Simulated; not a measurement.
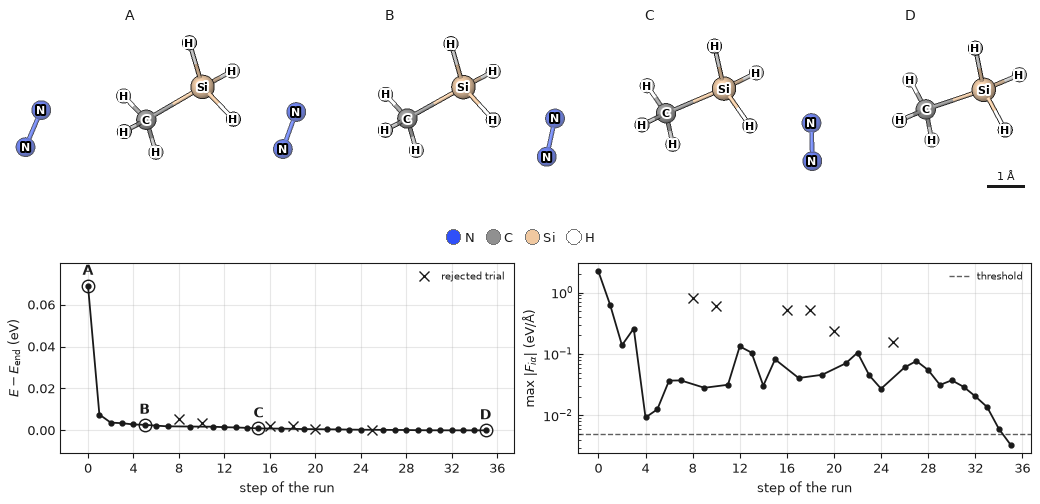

Frames of a relaxation of CH6N2Si, marked on the history of the run. The picture is a ball-and-stick view, seen at a tilt.

Theory: RKS PBE0-D4/def2-TZVP. Set-up: force threshold 0.005 eV/Å; at most 200 steps.

Q: Describe the path.

A: The energy falls by 0.069 eV in 29 accepted moves (35 points after the start). The largest force component goes from 2.2 to 0.0033 eV/Å. The line search rejected the trial steps at points 8, 10, 16, 18, 20, 25 of the run, counted from 0. The atom that moves furthest after the best rigid fit is an N atom (0.53 Å). By element the largest moves are N 0.53 Å, H 0.49 Å, C 0.33 Å, Si 0.11 Å. Some distances before and after: N–N 1.112 → 1.089 Å, C–Si 1.890 → 1.871 Å, H–Si 1.506 → 1.488 Å, C–H 1.109 → 1.092 Å. From step 0 to 5: an N atom moves most (0.17 Å), energy −0.066 eV. From step 5 to 15: an N atom moves most (0.27 Å), energy −0.002 eV. From step 15 to 35: an N atom moves most (0.28 Å), energy −0.001 eV.

```csv
step,"E − E(0), eV","largest force component, eV/Å",note
0,0.0000,2.2042,
1,-0.0614,0.6266,
2,-0.0653,0.1389,
3,-0.0656,0.2599,
4,-0.0662,0.0093,
5,-0.0663,0.0126,
6,-0.0667,0.0369,
7,-0.0670,0.0372,
8,-0.0635,0.8183,rejected
9,-0.0671,0.0282,
10,-0.0655,0.5989,rejected
11,-0.0672,0.0316,
13,-0.0676,0.1054,
14,-0.0678,0.0305,
15,-0.0680,0.0818,
17,-0.0681,0.0407,
18,-0.0669,0.5234,rejected
19,-0.0684,0.0459,
21,-0.0685,0.0705,
22,-0.0685,0.1051,
23,-0.0686,0.0449,
24,-0.0687,0.0272,
26,-0.0687,0.0607,
27,-0.0688,0.0770,
28,-0.0688,0.0548,
30,-0.0689,0.0374,
31,-0.0689,0.0293,
32,-0.0690,0.0205,
34,-0.0690,0.0061,
35,-0.0690,0.0033,
```

Limits of the set-up: the start holds two separate molecules, 2.7 Å apart at their closest, whose relative position is a soft coordinate.

The PBE0-D4/def2-TZVP relaxation behind this (10 atoms in its input) needed 55 s of wall time on 4 threads of Arm Neoverse V1. Command: `dft run in.yaml --threads 4 --pin off --events-out ev --progress --plain --max-ram 9574MiB`. The host was shared, so the time is rough. The program was a development build.
